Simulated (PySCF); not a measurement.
## Energy and gradient calculation of CHI₃

CHI₃ (iodoform), SMILES IC(I)I, computed with HF/3-21G, RHF (PySCF 2.14.0).

The geometry comes from this level: PBE0-D4/def2-TZVP. Figures and captions count atoms from 1; the log counts them from 0 in places.

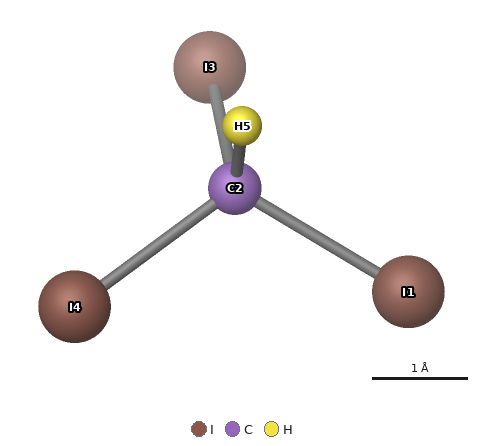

**Figure 1.** The input geometry (ball-and-stick view, seen at a tilt; atoms are numbered from 1 in the order of the input). Bond lengths as drawn: C–H 1.08 Å and C–I 2.13 Å.

Input (run.py):
```python
import pyscf.grad
from pyscf import gto

system = gto.M(
    atom='geometry.xyz',
    verbose=3,
    basis='3-21g',
    charge=0,
    max_memory=1860,
)

myscf = system.RHF()
myscf.conv_tol = 1e-10
myscf.kernel()
if not myscf.converged:
    myscf = myscf.newton().run(myscf.mo_coeff, myscf.mo_occ)

etot = myscf.e_tot
print('E = %.10f Eh' % etot)
grad = myscf.Gradients().kernel()
dip = myscf.dip_moment()
pop, q = myscf.mulliken_pop()
```

File geometry.xyz:
```
5
CHI3
I     -0.690200     1.377780     1.420020
C      0.062300     0.080160    -0.090840
I      1.554280    -1.251560     0.639420
I     -1.484120    -0.923940    -1.155340
H      0.557720     0.717560    -0.813260
```

Run on 1 thread of Intel Xeon @ 2.50GHz (Skylake/Cascade Lake), 189 GiB of memory available, shared host.

Run as:
```bash
OMP_NUM_THREADS=1 python run.py
```

Output:
```
converged SCF energy = -20700.1230495724
E = -20700.1230495724 Eh
--------------- RHF gradients ---------------
         x                y                z
0 I     0.0072879086    -0.0163006353    -0.0153110389
1 C    -0.0087555604    -0.0112666729     0.0127723109
2 I    -0.0181502582     0.0134944235    -0.0064661784
3 I     0.0162848629     0.0097807739     0.0138707504
4 H     0.0033330471     0.0042921107    -0.0048658440
----------------------------------------------
Dipole moment(X, Y, Z, Debye):  0.39593,  0.50935, -0.57726
 ** Mulliken pop  **
pop of  0 I 1s            1.99988
pop of  0 I 2s            1.99993
pop of  0 I 3s            1.99672
pop of  0 I 4s            1.99956
pop of  0 I 5s            0.95786
pop of  0 I 6s            0.98700
pop of  0 I 2px           1.99936
pop of  0 I 2py           1.99929
pop of  0 I 2pz           1.99927
pop of  0 I 3px           1.99903
pop of  0 I 3py           1.99890
pop of  0 I 3pz           1.99886
pop of  0 I 4px           1.98942
pop of  0 I 4py           1.98700
pop of  0 I 4pz           1.98614
pop of  0 I 5px           0.94390
pop of  0 I 5py           0.83165
pop of  0 I 5pz           0.79290
pop of  0 I 6px           0.90791
pop of  0 I 6py           0.70451
pop of  0 I 6pz           0.62335
pop of  0 I 3dxy          1.99989
pop of  0 I 3dyz          1.99965
pop of  0 I 3dz^2         1.99989
pop of  0 I 3dxz          1.99985
pop of  0 I 3dx2-y2       1.99993
pop of  0 I 4dxy          1.99957
pop of  0 I 4dyz          1.99884
pop of  0 I 4dz^2         1.99953
pop of  0 I 4dxz          1.99946
pop of  0 I 4dx2-y2       1.99971
pop of  1 C 1s            1.98792
pop of  1 C 2s            0.32054
pop of  1 C 3s            1.36474
pop of  1 C 2px           0.44813
pop of  1 C 2py           0.46920
pop of  1 C 2pz           0.48434
pop of  1 C 3px           0.73224
pop of  1 C 3py           0.72705
pop of  1 C 3pz           0.72333
pop of  2 I 1s            1.99988
pop of  2 I 2s            1.99993
pop of  2 I 3s            1.99672
pop of  2 I 4s            1.99956
pop of  2 I 5s            0.95786
pop of  2 I 6s            0.98700
pop of  2 I 2px           1.99927
pop of  2 I 2py           1.99930
pop of  2 I 2pz           1.99936
pop of  2 I 3px           1.99884
pop of  2 I 3py           1.99891
pop of  2 I 3pz           1.99903
pop of  2 I 4px           1.98596
pop of  2 I 4py           1.98711
pop of  2 I 4pz           1.98949
pop of  2 I 5px           0.78421
pop of  2 I 5py           0.83764
pop of  2 I 5pz           0.94659
pop of  2 I 6px           0.61098
pop of  2 I 6py           0.70716
pop of  2 I 6pz           0.91764
pop of  2 I 3dxy          1.99964
pop of  2 I 3dyz          1.99988
pop of  2 I 3dz^2         1.99991
pop of  2 I 3dxz          1.99985
pop of  2 I 3dx2-y2       1.99992
pop of  2 I 4dxy          1.99881
pop of  2 I 4dyz          1.99958
pop of  2 I 4dz^2         1.99965
pop of  2 I 4dxz          1.99946
pop of  2 I 4dx2-y2       1.99960
pop of  3 I 1s            1.99988
pop of  3 I 2s            1.99993
pop of  3 I 3s            1.99672
pop of  3 I 4s            1.99956
pop of  3 I 5s            0.95786
pop of  3 I 6s            0.98700
pop of  3 I 2px           1.99926
pop of  3 I 2py           1.99934
pop of  3 I 2pz           1.99932
pop of  3 I 3px           1.99884
pop of  3 I 3py           1.99898
pop of  3 I 3pz           1.99896
pop of  3 I 4px           1.98589
pop of  3 I 4py           1.98858
pop of  3 I 4pz           1.98809
pop of  3 I 5px           0.78191
pop of  3 I 5py           0.90519
pop of  3 I 5pz           0.88135
pop of  3 I 6px           0.59880
pop of  3 I 6py           0.83631
pop of  3 I 6pz           0.80068
pop of  3 I 3dxy          1.99975
pop of  3 I 3dyz          1.99988
pop of  3 I 3dz^2         1.99993
pop of  3 I 3dxz          1.99974
pop of  3 I 3dx2-y2       1.99990
pop of  3 I 4dxy          1.99917
pop of  3 I 4dyz          1.99955
pop of  3 I 4dz^2         1.99968
pop of  3 I 4dxz          1.99913
pop of  3 I 4dx2-y2       1.99958
pop of  4 H 1s            0.45590
pop of  4 H 2s            0.19035
 ** Mulliken atomic charges  **
charge of    0I =      0.30125
charge of    1C =     -1.25749
charge of    2I =      0.30125
charge of    3I =      0.30124
charge of    4H =      0.35375
```

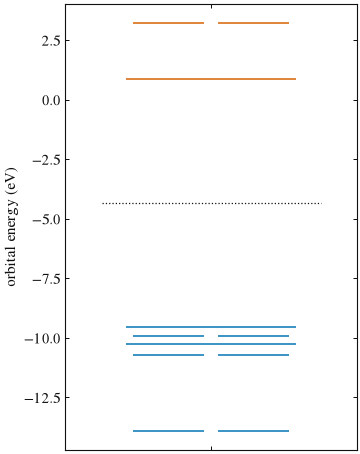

**Figure 2.** Orbital energies near the frontier; the dotted line parts filled from empty levels, and levels within 0.02 eV of each other stand side by side. Highest filled −9.54 eV, lowest empty 0.87 eV, 10.41 eV apart.

Key numbers:

| quantity | value |
| --- | --- |
| outcome | converged |
| total energy | −20700.123050 hartree |
| basis functions | 104 |
| largest force | 1.210 eV/Å |
| HOMO | −9.54 eV |
| LUMO | 0.87 eV |
| dipole moment | 0.87 D |
| wall time | 38 s |
| peak memory | 0.23 GiB |

Remarks:

Further notes kept with the run: no relativistic term for heavy atoms.
